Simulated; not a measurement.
# Band structure of InSe

A single layer of InSe with a hexagonal cell, 5.4 Å from its lowest to its highest nuclei, a = 3.952 Å in the plane. These bands were calculated with the PBEsol functional (a plane-wave cutoff of 420 eV and 6 × 6 × 1 k-points). Dots are the computed points. Zero is the top of the valence band.

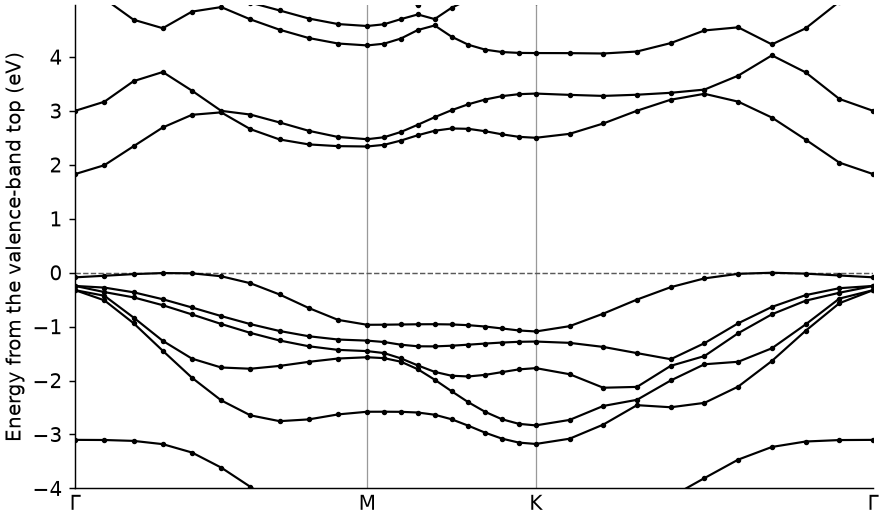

Along this path the valence-band top lies between Γ and K (about 30 % of the way from Γ) and the conduction-band bottom at Γ. That makes an indirect gap of 1.83 eV. Vertical transitions start at 1.91 eV, at Γ. Another maximum, between Γ and M (about 30 % of the way from Γ), lies only 6 meV lower. PBEsol as a rule gives too small a gap, so the measured one is probably larger. Spin–orbit coupling is left out.

The run (SCF and bands, PBEsol, InSe, 4 atoms, k-mesh 6×6×1, cutoff 420 eV) took 13 s on 1 × NVIDIA H100 80GB HBM3 (shared by up to 6 runs) with 3 threads of AMD EPYC 7R13 (Zen 3), shared host.
